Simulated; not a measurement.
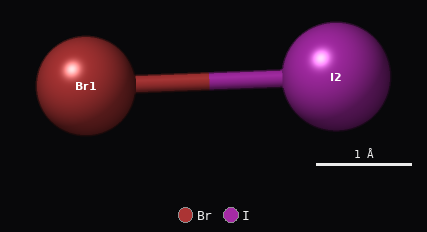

*The input geometry (ball-and-stick view, seen at an oblique angle; atoms are numbered from 1 in the order of the input).*

IBr: frequency calculation

- system: IBr (iodine monobromide), SMILES BrI
- method: HF/3-21G, RHF

The geometry was optimised with HF/3-21G. Figures and captions count atoms from 1; the log counts them from 0 in places.

Input
```yaml
crystal:
  periodic: [false, false, false]
  atoms:
    - symbol: Br
      position_ang: [0.000000, -0.000000, -0.091414]
    - symbol: I
      position_ang: [-0.000000, 0.000000, 2.549384]
basis:
  gaussian: {orbitals: 3-21G.json}
hamiltonian: {xc: hf}
phonons: {temperatures: {t_min: 298.15, t_max: 298.15, t_step: 1}}
```

Run on 1 thread of Arm Neoverse V1, 24 GiB of memory available, shared host.

Command:
```bash
dft run input.yaml --threads 1 --pin off --max-ram 3480MiB --events-out events.jsonl --progress --plain --runs-dir runs
```

Output
```
Functional definition: HF
  name "HF"
  exchange = exact_x
  correlation = 0
645 factors; integrals over basis functions are off by at most 6.2e-5 eV
mean field evaluation 1: about -257089.9644 eV, gradient 1.1e1 eV
mean field evaluation 2: about -257089.9778 eV, gradient 1.1e1 eV
mean field evaluation 4: about -257090.1355 eV, gradient 3.2e-1 eV
mean field evaluation 8: about -257090.1358 eV, gradient 2.1e-5 eV
mean field -257090.13584269 eV, -9447.8882302661 hartree, gradient 2.1e-5 eV, S^2 0.000000; 0 other end points of the search recorded, 0 dependent functions left out
the calculation of the forces begins
reference -257090.13584269 eV, -9447.8882302661 hartree; 44, 44 occupied and 12, 12 virtual orbitals, 645 factors
these checks for a lower state are left out or cut short: stability, starts, cluster_reference, orbital_swaps, neighbouring_geometries, increment
645 factors; integrals over basis functions are off by at most 6.2e-5 eV
mean field evaluation 16: about -257090.1358 eV, gradient 8.4e-6 eV
mean field -257090.13584269 eV, -9447.8882302661 hartree, gradient 8.4e-6 eV, S^2 0.000000; 0 other end points of the search recorded, 0 dependent functions left out
the calculation of the forces begins
reference -257090.13584269 eV, -9447.8882302661 hartree; 44, 44 occupied and 12, 12 virtual orbitals, 645 factors
these checks for a lower state are left out or cut short: stability, starts, cluster_reference, orbital_swaps, neighbouring_geometries, increment
645 factors; integrals over basis functions are off by at most 6.2e-5 eV
mean field -257090.13584269 eV, -9447.8882302661 hartree, gradient 8.4e-6 eV, S^2 0.000000; 0 other end points of the search recorded, 0 dependent functions left out
the calculation of the forces begins
reference -257090.13584269 eV, -9447.8882302661 hartree; 44, 44 occupied and 12, 12 virtual orbitals, 645 factors
these checks for a lower state are left out or cut short: stability, starts, cluster_reference, orbital_swaps, neighbouring_geometries, increment
645 factors; integrals over basis functions are off by at most 6.2e-5 eV
mean field -257090.13584269 eV, -9447.8882302661 hartree, gradient 8.4e-6 eV, S^2 0.000000; 0 other end points of the search recorded, 0 dependent functions left out
the calculation of the forces begins
reference -257090.13584269 eV, -9447.8882302661 hartree; 44, 44 occupied and 12, 12 virtual orbitals, 645 factors
these checks for a lower state are left out or cut short: stability, starts, cluster_reference, orbital_swaps, neighbouring_geometries, increment
645 factors; integrals over basis functions are off by at most 6.2e-5 eV
mean field evaluation 32: about -257090.1358 eV, gradient 4.4e-6 eV
mean field -257090.13584269 eV, -9447.8882302661 hartree, gradient 8.4e-6 eV, S^2 0.000000; 0 other end points of the search recorded, 0 dependent functions left out
the calculation of the forces begins
reference -257090.13584269 eV, -9447.8882302661 hartree; 44, 44 occupied and 12, 12 virtual orbitals, 645 factors
these checks for a lower state are left out or cut short: stability, starts, cluster_reference, orbital_swaps, neighbouring_geometries, increment
645 factors; integrals over basis functions are off by at most 6.2e-5 eV
mean field -257090.13580364 eV, -9447.8882288307 hartree, gradient 8.4e-6 eV, S^2 0.000000; 0 other end points of the search recorded, 0 dependent functions left out
the calculation of the forces begins
reference -257090.13580364 eV, -9447.8882288307 hartree; 44, 44 occupied and 12, 12 virtual orbitals, 645 factors
these checks for a lower state are left out or cut short: stability, starts, cluster_reference, orbital_swaps, neighbouring_geometries, increment
645 factors; integrals over basis functions are off by at most 6.2e-5 eV
mean field -257090.13580757 eV, -9447.8882289754 hartree, gradient 8.3e-6 eV, S^2 0.000000; 0 other end points of the search recorded, 0 dependent functions left out
the calculation of the forces begins
reference -257090.13580757 eV, -9447.8882289754 hartree; 44, 44 occupied and 12, 12 virtual orbitals, 645 factors
these checks for a lower state are left out or cut short: stability, starts, cluster_reference, orbital_swaps, neighbouring_geometries, increment
645 factors; integrals over basis functions are off by at most 6.2e-5 eV
mean field -257090.13584269 eV, -9447.8882302661 hartree, gradient 8.4e-6 eV, S^2 0.000000; 0 other end points of the search recorded, 0 dependent functions left out
the calculation of the forces begins
reference -257090.13584269 eV, -9447.8882302661 hartree; 44, 44 occupied and 12, 12 virtual orbitals, 645 factors
these checks for a lower state are left out or cut short: stability, starts, cluster_reference, orbital_swaps, neighbouring_geometries, increment
645 factors; integrals over basis functions are off by at most 6.2e-5 eV
mean field -257090.13584269 eV, -9447.8882302661 hartree, gradient 8.4e-6 eV, S^2 0.000000; 0 other end points of the search recorded, 0 dependent functions left out
the calculation of the forces begins
reference -257090.13584269 eV, -9447.8882302661 hartree; 44, 44 occupied and 12, 12 virtual orbitals, 645 factors
these checks for a lower state are left out or cut short: stability, starts, cluster_reference, orbital_swaps, neighbouring_geometries, increment
645 factors; integrals over basis functions are off by at most 6.2e-5 eV
mean field evaluation 64: about -257090.1358 eV, gradient 8.4e-6 eV
mean field -257090.13584269 eV, -9447.8882302661 hartree, gradient 8.4e-6 eV, S^2 0.000000; 0 other end points of the search recorded, 0 dependent functions left out
the calculation of the forces begins
reference -257090.13584269 eV, -9447.8882302661 hartree; 44, 44 occupied and 12, 12 virtual orbitals, 645 factors
these checks for a lower state are left out or cut short: stability, starts, cluster_reference, orbital_swaps, neighbouring_geometries, increment
645 factors; integrals over basis functions are off by at most 6.2e-5 eV
mean field -257090.13584269 eV, -9447.8882302661 hartree, gradient 8.4e-6 eV, S^2 0.000000; 0 other end points of the search recorded, 0 dependent functions left out
the calculation of the forces begins
reference -257090.13584269 eV, -9447.8882302661 hartree; 44, 44 occupied and 12, 12 virtual orbitals, 645 factors
these checks for a lower state are left out or cut short: stability, starts, cluster_reference, orbital_swaps, neighbouring_geometries, increment
645 factors; integrals over basis functions are off by at most 6.2e-5 eV
mean field -257090.13580757 eV, -9447.8882289754 hartree, gradient 8.3e-6 eV, S^2 0.000000; 0 other end points of the search recorded, 0 dependent functions left out
the calculation of the forces begins
reference -257090.13580757 eV, -9447.8882289754 hartree; 44, 44 occupied and 12, 12 virtual orbitals, 645 factors
these checks for a lower state are left out or cut short: stability, starts, cluster_reference, orbital_swaps, neighbouring_geometries, increment
645 factors; integrals over basis functions are off by at most 6.2e-5 eV
mean field -257090.13580364 eV, -9447.8882288307 hartree, gradient 8.4e-6 eV, S^2 0.000000; 0 other end points of the search recorded, 0 dependent functions left out
the calculation of the forces begins
reference -257090.13580364 eV, -9447.8882288307 hartree; 44, 44 occupied and 12, 12 virtual orbitals, 645 factors
Total energy: -257090.13584269 eV, -9447.8882302661 hartree
Atom 0 at     0.000000     0.000000    -0.091414 Å, force     0.000000     0.000000    -0.000747 eV/Å
Atom 1 at     0.000000     0.000000     2.549384 Å, force    -0.000000    -0.000000     0.000747 eV/Å
Dipole moment:     0.000000     0.000000     0.231438 e Å
Vibrations: 256.55 cm⁻¹, zero-point energy 0.015904 eV
```

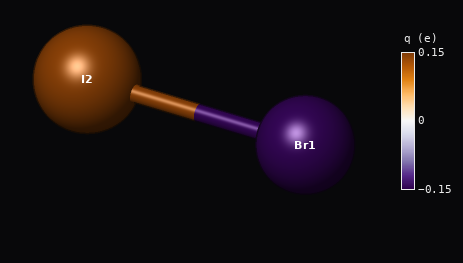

*Mulliken charges, as the colour of each atom (ball-and-stick view, seen at a tilt; atoms are numbered from 1 in the order of the input).*

By element: Br −0.15 and I +0.15 e.

Summary

| quantity | value |
| --- | --- |
| outcome | converged |
| total energy | −9447.888230 hartree |
| basis functions | 56 |
| largest force | 0.001 eV/Å |
| zero-point energy | 0.000584 hartree |
| dipole moment | 1.11 D |
| wavenumbers, lowest and highest | 257 cm⁻¹ |
| wall time | 12 s |
| peak memory | 0.13 GiB |
